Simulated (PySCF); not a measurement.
Frequency calculation, with input and output: GaH2 (charge −1)

- system: GaH2, charge −1
- method: RKS-based PBE0, Ga def2-TZVPD, H def2-TZVPD; non-relativistic Hamiltonian; density fitting (PySCF 2.14.0)

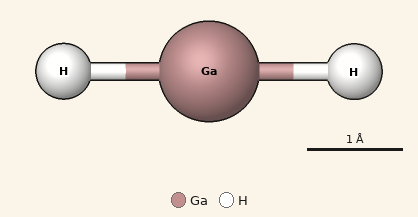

Figure 1. The input geometry (ball-and-stick view, seen on its broad side). Sticks mark near contacts.

### Results in brief

| quantity | value |
| --- | --- |
| outcome | converged |
| total energy | −1925.679385 hartree |
| HOMO | 2.46 eV |
| LUMO | 3.58 eV |
| zero-point energy | 0.009372 hartree |
| wavenumbers, lowest and highest | 1568i and 2068 cm⁻¹ |
| hardware | 2 threads of Arm Neoverse V2, 24 GiB of memory available, shared host |
| wall time | 30 s (CPU time 52 s) |
| peak memory | 0.71 GiB |

### Remarks

Checks after the run noted: the SCF density has lower symmetry than the nuclear frame. The highest filled orbital lies above zero: either the extra electron isn't bound at this level, or the self-interaction error of the functional lifts the level.

### Input file
```python
from pyscf import gto, scf, dft
mol = gto.M(atom='''
Ga     0.000000     0.000000     0.000000
H     -0.000000     0.000000     1.533339
H      0.000000     0.000000    -1.533339''',
    basis={'Ga': 'def2-TZVPD', 'H': 'def2-TZVPD'},
    charge=-1, spin=0)
mf = dft.RKS(mol, xc='PBE0')
mf.grids.atom_grid = (75, 302)
aux = {'Ga': 'def2-universal-JKFIT', 'H': 'def2-universal-JKFIT'}
mf = mf.density_fit(auxbasis=aux)
mf.conv_tol = 1e-09
mf.diis_space = 10
mf.max_cycle = 60
mf.verbose = 4
mf.kernel()
```

The script is an equivalent of the set-up of the self-consistent field. The run itself was carried out by a driver, which started from the orbitals of the step before it where there was one and computed the further properties.

Command:
```bash
OMP_NUM_THREADS=2 python axn.py task.json out
```

### Output
```
init E= -1925.67938526861
  HOMO = 0.0903285029301202  LUMO = 0.131738932717316  gap/eV = 1.12684
cycle= 1 E= -1925.67938526861  delta_E= -1.82e-12  |g|= 1.17e-06  |ddm|= 5.96e-06
  HOMO = 0.0903285632103339  LUMO = 0.131738994913992  gap/eV = 1.12684
Extra cycle  E= -1925.67938526861  delta_E= -3.87e-12  |g|= 1.67e-06  |ddm|= 6.12e-06
converged SCF energy = -1925.67938526861
```

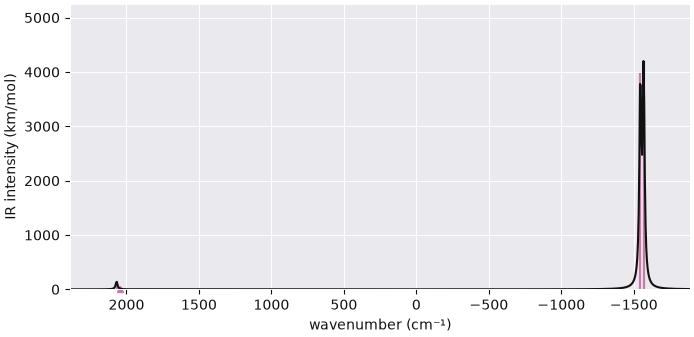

Figure 2. Harmonic infrared spectrum, unscaled: sticks (degenerate modes added up, dark ones marked on the axis) with a Lorentzian envelope of 16 cm⁻¹ full width, scaled to the tallest stick; imaginary modes are drawn at negative wavenumbers. 4 modes from 1568i to 2068 cm⁻¹, 2 imaginary beyond 8i (1568i, 1545i cm⁻¹): not a minimum. The strongest line is at 1568i cm⁻¹ (4201 km/mol). All modes, in cm⁻¹ (km/mol): 1568i (4201), 1545i (3972), 2046 (0.0), 2068 (153). The two bends of a linear molecule should be equal; they aren't, because the electronic state found breaks the axial symmetry.

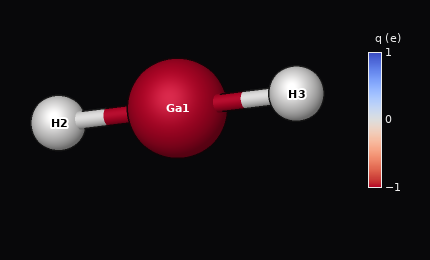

Figure 3. Mulliken charges, as the colour of each atom (ball-and-stick view, seen at an oblique angle; atoms are numbered from 1 in the order of the input). By element: Ga −0.99 and H 0.00 e.
